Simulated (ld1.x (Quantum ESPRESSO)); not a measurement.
# Pseudopotential generation for Eu: PAW, LDA (PW92), part 2 of 2

Aim: build the potential from the settings below, then test how well it stands in for the atom: other configurations, scattering, ghost states and the plane-wave cutoff that it needs.

ld1.x (Quantum ESPRESSO) 7.5; LDA (PW92), scalar-relativistic. The steps go on from the part before.

### 3 Transferability test

The input, Eu.test.in:

```
 &input
   title='Eu', zed=63., rel=1, dft='PW', iswitch=2,
   config='[Xe] 4f7 5d0 6s1.75 6p0.25'
 /
 &test
   file_pseudo='Eu.UPF', nconf=10,
   configts(1)='4f7 5s2 5p6 5d0 6s1.75 6p0.25',
   configts(2)='4f7 5s2 5p6 5d0 6s2 6p0',
   configts(3)='4f7 5s2 5p6 5d0 6s1 6p0',
   configts(4)='4f7 5s2 5p6 5d0 6s0 6p0',
   configts(5)='4f7 5s2 5p6 5d0 6s0 6p2',
   configts(6)='4f7 5s1 5p6 5d0 6s2 6p0',
   configts(7)='4f7 5s2 5p6 5d0 6s0 6p1',
   configts(8)='4f6 5s2 5p6 5d0 6s2 6p0',
   configts(9)='4f7 5s2 5p6 5d0 6s1.75 6p0.25', lsdts(9)=1,
   configts(10)='4f7 5s2 5p6 5d0 6s2 6p0', lsdts(10)=1
 /
```

Run with:

```bash
$ ld1.x < Eu.test.in > Eu.test.out
```

Eu.test.out, the pseudopotential blocks, each with the warnings that came before it:

```text
     ---------------------- Testing the pseudopotential ----------------------

     Eu
     scalar relativistic calculation

     atomic number is 63.00   valence charge is 17.00
     dft =SLA  PW   NOGX NOGC   lsd =0 sic =0 latt =0  beta=0.20 tr2=1.0E-14
     mesh =1261 r(mesh) = 100.16965 xmin = -7.00 dx = 0.01250

     n l     nl             e AE (Ry)        e PS (Ry)    De AE-PS (Ry)
     4 3     4F   1( 7.00)       -0.23983       -0.23987        0.00004
     1 0     5S   1( 2.00)       -3.31853       -3.31859        0.00006
     2 1     5P   1( 6.00)       -1.78070       -1.78075        0.00005
     3 2     5D   1( 0.00)       -0.14540       -0.14543        0.00003
     2 0     6S   1( 1.75)       -0.29183       -0.29185        0.00002
     3 1     6P   1( 0.25)       -0.10404       -0.10406        0.00001

     eps = 5.3E-15  iter =  6

     Etot =  -21673.314530 Ry,  -10836.657265 Ha, -294880.466449 eV
     Etotps =  -627.168479 Ry,    -313.584240 Ha,   -8533.061867 eV

     Ekin =     371.504209 Ry,     185.752105 Ha,    5054.572267 eV
     Encl =    -706.596389 Ry,    -353.298195 Ha,   -9613.733634 eV
     Ehrt =     177.091421 Ry,      88.545711 Ha,    2409.451531 eV
     Ecxc =    -469.167721 Ry,    -234.583860 Ha,   -6383.352030 eV
     (Ecc =     -58.089274 Ry,     -29.044637 Ha,    -790.344834 eV)

     ---------------------- End of pseudopotential test ----------------------

     ---------------------- Testing the pseudopotential ----------------------

     Eu
     [...]
     n l     nl             e AE (Ry)        e PS (Ry)    De AE-PS (Ry)
     4 3     4F   1( 7.00)       -0.21445       -0.21476        0.00031
     1 0     5S   1( 2.00)       -3.29236       -3.29230       -0.00006
     2 1     5P   1( 6.00)       -1.75480       -1.75480       -0.00001
     3 2     5D   1( 0.00)       -0.12587       -0.12586       -0.00001
     2 0     6S   1( 2.00)       -0.27670       -0.27670        0.00000
     3 1     6P   1( 0.00)       -0.09140       -0.09140       -0.00000

     eps = 7.3E-15  iter = 12

     Etot =  -21673.361122 Ry,  -10836.680561 Ha, -294881.100369 eV
     Etotps =  -627.215088 Ry,    -313.607544 Ha,   -8533.696013 eV
     dEtot_ae =      -0.046592 Ry
     dEtot_ps =      -0.046609 Ry,   Delta E=       0.000017 Ry

     [...]
     ---------------------- End of pseudopotential test ----------------------

     Warning: n=3, l=2 expected 0 nodes, found 1
     ---------------------- Testing the pseudopotential ----------------------

     Eu
     [...]
     n l     nl             e AE (Ry)        e PS (Ry)    De AE-PS (Ry)
     4 3     4F   1( 7.00)       -0.67492       -0.67530        0.00039
     1 0     5S   1( 2.00)       -3.75757       -3.75824        0.00067
     2 1     5P   1( 6.00)       -2.21828       -2.21900        0.00071
     3 2     5D   1( 0.00)       -0.54173       -0.57712        0.03539  !
     2 0     6S   1( 1.00)       -0.64583       -0.64593        0.00010
     3 1     6P   1( 0.00)       -0.40275       -0.40248       -0.00027

     eps = 5.3E-15  iter = 11

     Etot =  -21672.903842 Ry,  -10836.451921 Ha, -294874.878758 eV
     Etotps =  -626.757597 Ry,    -313.378799 Ha,   -8527.471533 eV
     dEtot_ae =       0.410688 Ry
     dEtot_ps =       0.410882 Ry,   Delta E=      -0.000194 Ry

     [...]
     ---------------------- End of pseudopotential test ----------------------

     ---------------------- Testing the pseudopotential ----------------------

     Eu
     [...]
     n l     nl             e AE (Ry)        e PS (Ry)    De AE-PS (Ry)
     4 3     4F   1( 7.00)       -1.20862       -1.20928        0.00066
     1 0     5S   1( 2.00)       -4.29760       -4.29844        0.00084
     2 1     5P   1( 6.00)       -2.75379       -2.75467        0.00089
     3 2     5D   1( 0.00)       -1.01304       -1.10856        0.09552  !
     2 0     6S   1( 0.00)       -1.02694       -1.02661       -0.00033
     3 1     6P   1( 0.00)       -0.71703       -0.71372       -0.00331

     eps = 9.9E-15  iter = 13

     Etot =  -21672.063311 Ry,  -10836.031655 Ha, -294863.442746 eV
     Etotps =  -625.916755 Ry,    -312.958378 Ha,   -8516.031293 eV
     dEtot_ae =       1.251219 Ry
     dEtot_ps =       1.251724 Ry,   Delta E=      -0.000505 Ry

     [...]
     ---------------------- End of pseudopotential test ----------------------

     ---------------------- Testing the pseudopotential ----------------------

     Eu
     [...]
     n l     nl             e AE (Ry)        e PS (Ry)    De AE-PS (Ry)
     4 3     4F   1( 7.00)       -0.40136       -0.40019       -0.00118
     1 0     5S   1( 2.00)       -3.48527       -3.48756        0.00229
     2 1     5P   1( 6.00)       -1.94482       -1.94650        0.00169
     3 2     5D   1( 0.00)       -0.26724       -0.26724        0.00000
     2 0     6S   1( 0.00)       -0.38023       -0.38074        0.00051
     3 1     6P   1( 2.00)       -0.16980       -0.17010        0.00030

     eps = 1.1E-15  iter = 14

     Etot =  -21672.966029 Ry,  -10836.483014 Ha, -294875.724853 eV
     Etotps =  -626.819764 Ry,    -313.409882 Ha,   -8528.317357 eV
     dEtot_ae =       0.348501 Ry
     dEtot_ps =       0.348715 Ry,   Delta E=      -0.000214 Ry

     [...]
     ---------------------- End of pseudopotential test ----------------------

     Warning: n=1, l=0 expected 0 nodes, found 1
     ---------------------- Testing the pseudopotential ----------------------

     Eu
     [...]
     n l     nl             e AE (Ry)        e PS (Ry)    De AE-PS (Ry)
     4 3     4F   1( 7.00)       -1.08900       -1.11426        0.02527  !
     1 0     5S   1( 1.00)       -4.14322       -4.16105        0.01783  !
     2 1     5P   1( 6.00)       -2.56143       -2.57498        0.01355  !
     3 2     5D   1( 0.00)       -0.74667       -0.74667        0.00000
     2 0     6S   1( 2.00)       -0.75546       -0.75659        0.00113
     3 1     6P   1( 0.00)       -0.47333       -0.46983       -0.00350

     eps = 8.9E-15  iter = 18

     Etot =  -21669.657262 Ry,  -10834.828631 Ha, -294830.706781 eV
     Etotps =  -623.501204 Ry,    -311.750602 Ha,   -8483.166045 eV
     dEtot_ae =       3.657268 Ry
     dEtot_ps =       3.667275 Ry,   Delta E=      -0.010007 Ry

     [...]
     ---------------------- End of pseudopotential test ----------------------

     ---------------------- Testing the pseudopotential ----------------------

     Eu
     [...]
     n l     nl             e AE (Ry)        e PS (Ry)    De AE-PS (Ry)
     4 3     4F   1( 7.00)       -0.76592       -0.76677        0.00085
     1 0     5S   1( 2.00)       -3.85138       -3.85515        0.00377
     2 1     5P   1( 6.00)       -2.31002       -2.31325        0.00323
     3 2     5D   1( 0.00)       -0.61202       -0.66958        0.05756  !
     2 0     6S   1( 0.00)       -0.69721       -0.69831        0.00110
     3 1     6P   1( 1.00)       -0.45041       -0.45082        0.00042

     eps = 4.5E-15  iter = 19

     Etot =  -21672.659531 Ry,  -10836.329765 Ha, -294871.554732 eV
     Etotps =  -626.512733 Ry,    -313.256367 Ha,   -8524.139989 eV
     dEtot_ae =       0.654999 Ry
     dEtot_ps =       0.655746 Ry,   Delta E=      -0.000747 Ry

     [...]
     ---------------------- End of pseudopotential test ----------------------

     ---------------------- Testing the pseudopotential ----------------------

     Eu
     [...]
     n l     nl             e AE (Ry)        e PS (Ry)    De AE-PS (Ry)
     4 3     4F   1( 6.00)       -1.26585       -1.34371        0.07786  !
     1 0     5S   1( 2.00)       -4.18914       -4.22064        0.03150  !
     2 1     5P   1( 6.00)       -2.58729       -2.60328        0.01599  !
     3 2     5D   1( 0.00)       -0.74765       -0.84272        0.09508  !
     2 0     6S   1( 2.00)       -0.75592       -0.75848        0.00256
     3 1     6P   1( 0.00)       -0.47407       -0.47739        0.00332

     eps = 7.1E-16  iter = 18

     Etot =  -21672.643063 Ry,  -10836.321531 Ha, -294871.330678 eV
     Etotps =  -626.465999 Ry,    -313.232999 Ha,   -8523.504133 eV
     dEtot_ae =       0.671467 Ry
     dEtot_ps =       0.702481 Ry,   Delta E=      -0.031014 Ry

     [...]
     ---------------------- End of pseudopotential test ----------------------

     ---------------------- Testing the pseudopotential ----------------------

     Eu
     [...]
     n l     nl             e AE (Ry)        e PS (Ry)    De AE-PS (Ry)
     4 3     4F   1( 7.00)       -0.33589       -0.32362       -0.01228  !
     1 0     5S   1( 1.00)       -3.38894       -3.38658       -0.00235
     2 1     5P   1( 3.00)       -1.83490       -1.83442       -0.00048
     3 2     5D   1( 0.00)       -0.16582       -0.16582        0.00000
     2 0     6S   1( 1.00)       -0.30472       -0.30519        0.00047
     3 1     6P   1( 0.25)       -0.11212       -0.11210       -0.00002
     4 3     4F   2( 0.00)        0.00000        0.00000        0.00000
     1 0     5S   2( 1.00)       -3.16884       -3.16517       -0.00366
     2 1     5P   2( 3.00)       -1.66807       -1.66555       -0.00252
     3 2     5D   2( 0.00)       -0.10891       -0.10783       -0.00108
     2 0     6S   2( 0.75)       -0.26964       -0.26947       -0.00016
     3 1     6P   2( 0.00)       -0.09147       -0.09111       -0.00035

     eps = 4.8E-15  iter = 16

     Etot =  -21673.906677 Ry,  -10836.953338 Ha, -294888.523017 eV
     Etotps =  -627.754995 Ry,    -313.877498 Ha,   -8541.041824 eV
     dEtot_ae =      -0.592147 Ry
     dEtot_ps =      -0.586516 Ry,   Delta E=      -0.005631 Ry

     [...]
     ---------------------- End of pseudopotential test ----------------------

     ---------------------- Testing the pseudopotential ----------------------

     Eu
     [...]
     n l     nl             e AE (Ry)        e PS (Ry)    De AE-PS (Ry)
     4 3     4F   1( 7.00)       -0.31136       -0.29908       -0.01228  !
     1 0     5S   1( 1.00)       -3.36427       -3.36164       -0.00263
     2 1     5P   1( 3.00)       -1.81031       -1.80970       -0.00061
     3 2     5D   1( 0.00)       -0.14329       -0.14392        0.00063
     2 0     6S   1( 1.00)       -0.28411       -0.28453        0.00042
     3 1     6P   1( 0.00)       -0.09467       -0.09461       -0.00007
     4 3     4F   2( 0.00)        0.00120        0.00036        0.00084
     1 0     5S   2( 1.00)       -3.14547       -3.14153       -0.00393
     2 1     5P   2( 3.00)       -1.64568       -1.64298       -0.00270
     3 2     5D   2( 0.00)       -0.09816       -0.09712       -0.00104
     2 0     6S   2( 1.00)       -0.26456       -0.26437       -0.00019
     3 1     6P   2( 0.00)       -0.08719       -0.08677       -0.00042

     eps = 6.4E-16  iter = 16

     Etot =  -21673.947593 Ry,  -10836.973796 Ha, -294889.079708 eV
     Etotps =  -627.795879 Ry,    -313.897939 Ha,   -8541.598073 eV
     dEtot_ae =      -0.633063 Ry
     dEtot_ps =      -0.627400 Ry,   Delta E=      -0.005663 Ry

     [...]
     ---------------------- End of pseudopotential test ----------------------
```

Excitation and ionisation energies from 4f7 5s2 5p6 5d0 6s1.75 6p0.25, with the error of the potential. Spin-polarised rows fill open shells by Hund's rule and count from the unpolarised reference. A star marks tests that logged a warning. The frozen-core shift comes from a second all-electron run, not shown, with the core orbitals held at their reference shape; it is that run's ΔE less the relaxed one.

| valence configuration | charge | ΔE all-electron (eV) | error AE − PS (meV) | frozen-core shift (meV) |
| --- | --- | --- | --- | --- |
| 4f7 5s2 5p6 5d0 6s2 6p0 | 0 | -0.634 | +0.2 | -0.3 |
| 4f7 5s2 5p6 5d0 6s1 6p0 * | +1 | 5.588 | -2.6 | +2.4 |
| 4f7 5s2 5p6 5d0 6s0 6p0 | +2 | 17.024 | -6.9 | +7.0 |
| 4f7 5s2 5p6 5d0 6s0 6p2 | 0 | 4.742 | -2.9 | +1.9 |
| 4f7 5s1 5p6 5d0 6s2 6p0 * | +1 | 49.760 | -136 | +35 |
| 4f7 5s2 5p6 5d0 6s0 6p1 | +1 | 8.912 | -10 | +3.5 |
| 4f6 5s2 5p6 5d0 6s2 6p0 | +1 | 9.136 | -422 | +46 |
| 4f7 5s2 5p6 5d0 6s1.75 6p0.25 (spin-polarised) | 0 | -8.057 | -77 | +28 |
| 4f7 5s2 5p6 5d0 6s2 6p0 (spin-polarised) | 0 | -8.613 | -77 | +28 |

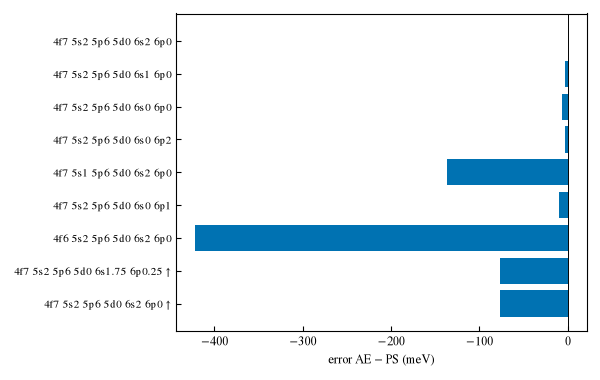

Error of the potential in each test configuration; ↑ marks spin-polarised tests.

### 4 Does it scatter like the atom?

Taken from the files of the generation run. The phase is arctan(r·u′/u) with u = r·R, unwrapped, with energies in Ry. A pole is an energy at which the radial function vanishes at the test radius. The pseudo phase is shifted by a multiple of π to meet the all-electron one at the reference energy. Levels narrower than the energy grid can be missing from the poles. Left out: s, p, where the overlap operator is not positive , so their phases aren't trusted. The last column is the largest difference on the grid between −1 and +1 Ry.

```tsv
channel	radius (bohr)	reference (Ry)	poles AE	poles PS	window around the reference with phases within 0.05 rad (Ry)	largest difference near zero (rad)
d	4.37	-0.15	0.03, 2.11	0.02, 0.60, 2.12	below 0.1	2.581
f	4.37	-0.24	-0.23, 1.54, 4.07	-0.23, 1.54, 4.06	the whole range	0.000
```

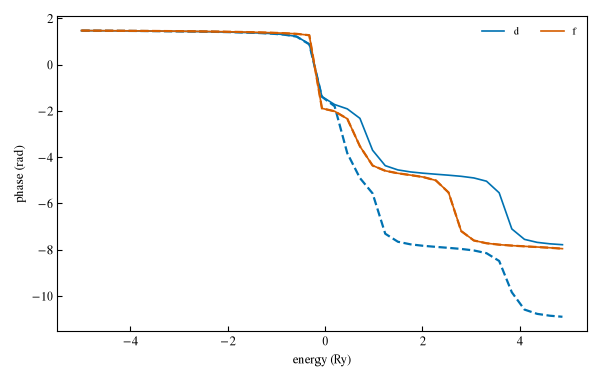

All-electron (solid) and pseudo (dashed) phases against energy.

### 5 Plane-wave convergence, by spherical Bessel functions

This step uses the generator's waves and projectors in a separate script. Basis: spherical Bessel functions vanishing at 20 bohr, q² up to the cutoff; potential fixed at the reference.

No cutoffs are read. The overlap operator is not positive in s, p (lowest eigenvalue -0.665), so the test is not defined there. The ghost test is not conclusive.

### 6 Summary of results

This closing draws on all 2 parts.

| quantity | value |
| --- | --- |
| cutoffs | not determined |
| bound ghosts | not determined |
| largest test error (AE − PS), unpolarised tests | -422 meV, for 4f6 5s2 5p6 5d0 6s2 6p0 |
| largest phase difference near zero energy, channels read | 2.581 rad |
| lowest eigenvalue of the overlap (Bessel basis) | -0.665 (p) |
| density cutoff estimated by the generator | 678 Ry |

In words: The overlap operator is not positive definite in s, p, so a plane-wave run would break down once the basis is large enough. By total energies transferability is poor: the largest error is 422 meV on 9.1 eV, for 4f6 5s2 5p6 5d0 6s2 6p0. Freezing the core alone would shift it much less, so the error comes from the pseudisation. No cutoffs are read. Ghosts could not be judged. Of the channels read, d scatters worst near zero energy, by up to 2.58 rad. The pseudo curves have a pole with no partner nearby in the atom's: d at 0.60 Ry. At positive energy that is a spurious or a displaced resonance. All of this concerns the isolated atom, not yet a solid.

Run time: the run behind this took 4.9 s of wall time on one thread of Arm Neoverse V2. The machine was shared with other jobs, which can slow a run.
